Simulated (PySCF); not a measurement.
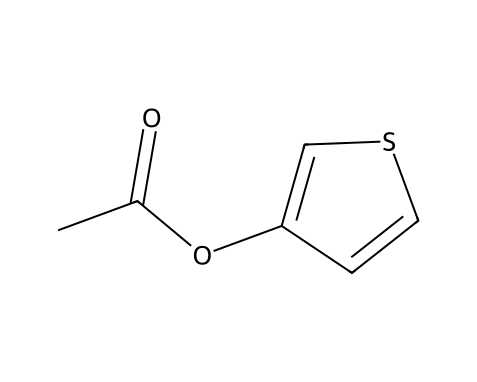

A structural formula.

Write the SMILES.

CC(=O)Oc1ccsc1

Give the formula, hydrogens included.

C6H6O2S.

An optimisation with PBE0-D3(BJ)/def2-SVP gave a structure of which point group?

C1. Other conformers may differ.

The parts below concern this one geometry. Atoms keep their numbers from picture to picture. The geometry was computed by an optimisation with PBE0-D3(BJ)/def2-SVP. No frequency run is at hand to confirm it as a minimum.

**Shape**

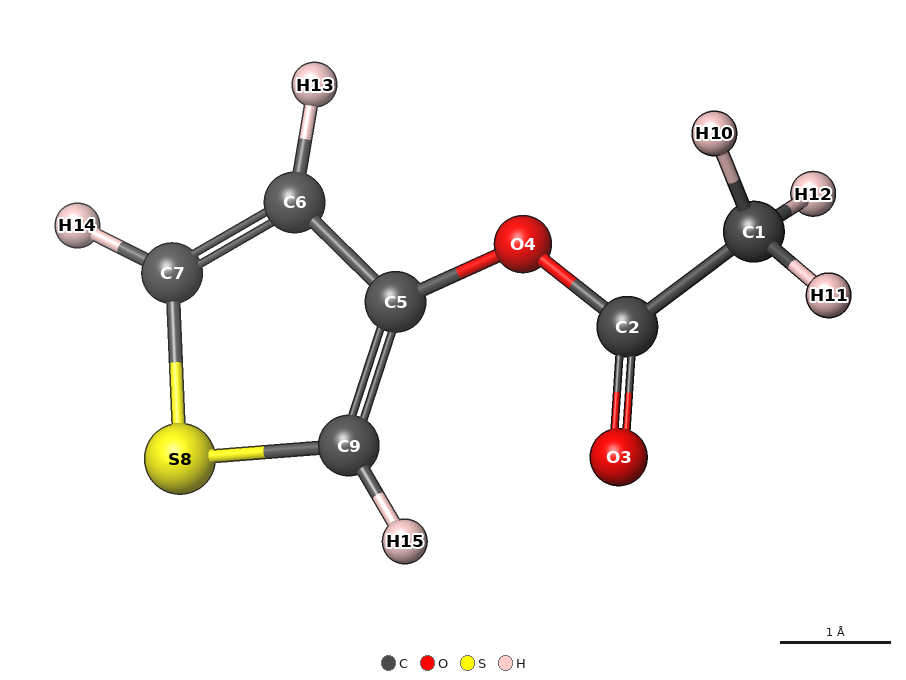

Numbered structure. No frequency run is at hand to confirm it as a minimum.

Estimate the angles C1–C2–O4, C2–C1–H10, C2–O4–C5, O3–C2–O4, C5–C6–H13, C5–C9–S8, C5–C9–H15, C6–C5–C9, C6–C7–S8, C6–C7–H14, C7–C6–H13, S8–C7–H14.

```tsv
angle	degrees
C1–C2–O4	110.0
C2–C1–H10	110.6
C2–O4–C5	123.1
O3–C2–O4	124.2
C5–C6–H13	123.1
C5–C9–S8	110.3
C5–C9–H15	128.0
C6–C5–C9	113.6
C6–C7–S8	111.7
C6–C7–H14	127.9
C7–C6–H13	125.1
S8–C7–H14	120.4
```

**Polarisability**

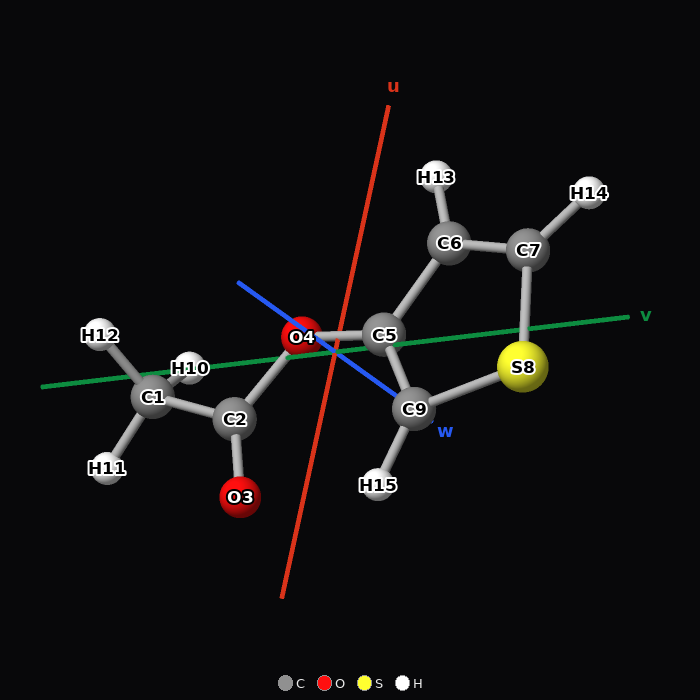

The lines u, v and w are the principal axes of the static dipole polarisability. No frequency run is at hand to confirm it as a minimum. Method: CAM-B3LYP/def2-SVPD in chloroform (IEF-PCM) (PySCF 2.14.0).

Along which axis is the molecule most polarisable, and along which least?

Most along v (nearly parallel to the O4–C5 bond), least along w.

Give the three principal values.

u 123.9, v 150.7, w 76.1 bohr³; mean 116.9, anisotropy 65.5 bohr³.

**NMR shielding**

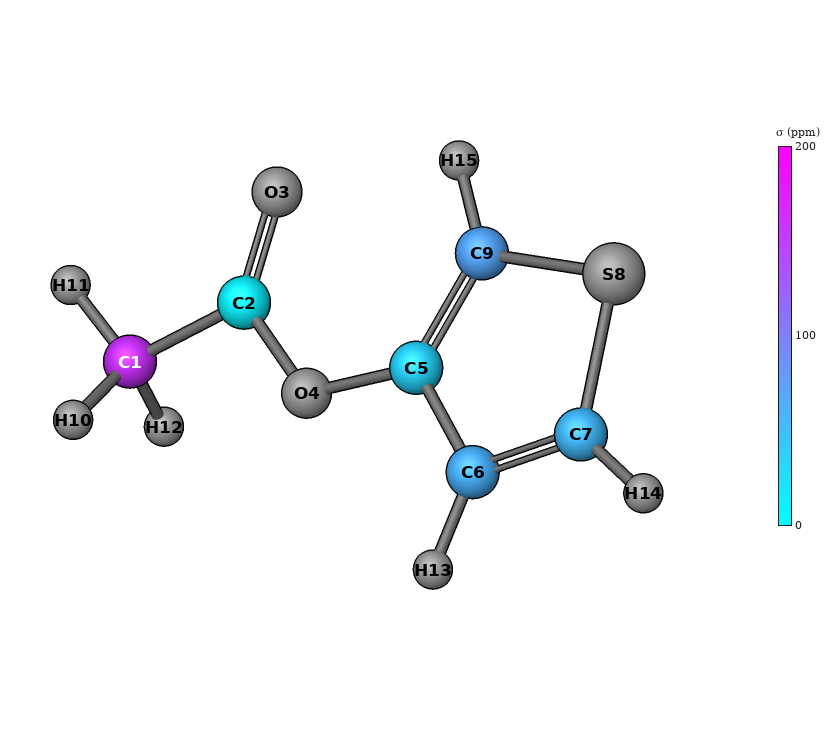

Atoms are coloured by their isotropic NMR shieldings (C only, the others grey). No frequency run is at hand to confirm it as a minimum. Properties computed with GIAO PBE0/pcSseg-1 NMR shielding, non-relativistic, IEF-PCM chloroform (PySCF 2.14.0).

List the isotropic NMR shieldings of the C atoms.

```
atom  σ (ppm)
  C1    161.5
  C2     10.9
  C5     31.4
  C6     58.8
  C7     52.8
  C9     67.6
```

**Excitation**

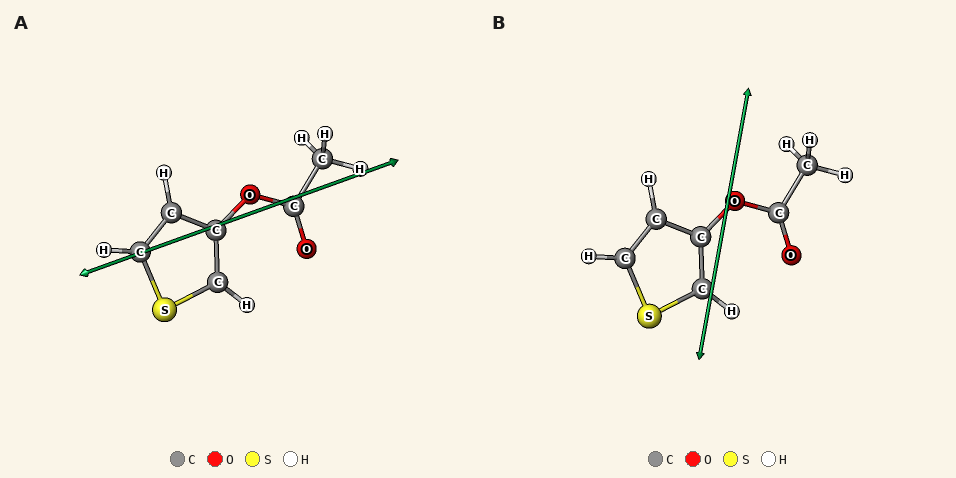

The double arrows show the directions of two transition dipoles from the ground state (lengths mean nothing). No frequency run is at hand to confirm it as a minimum. Level of theory: TDDFT CAM-B3LYP/def2-SVPD, vertical, IEF-PCM cyclohexane (non-equilibrium linear response), core orbitals frozen in the response (PySCF 2.14.0).

One belongs to singlet state 1 and one to singlet state 5. Which is which?

A: state 5, 6.31 eV (196 nm), oscillator strength 0.44, mainly HOMO → LUMO+1 (weight 0.78).
B: state 1, 5.52 eV (225 nm), oscillator strength 0.13, mainly HOMO → LUMO (weight 0.89).

Wall times with 15 atoms in the input: PBE0/pcSseg-1 NMR shielding, 70 s; TDDFT CAM-B3LYP/def2-SVPD (2 runs), 1.8 min each; PBE0-D3(BJ)/def2-SVP geometry optimisation, 4.2 min. They ran on one thread (processor not recorded). Each time covers all that its run computed.
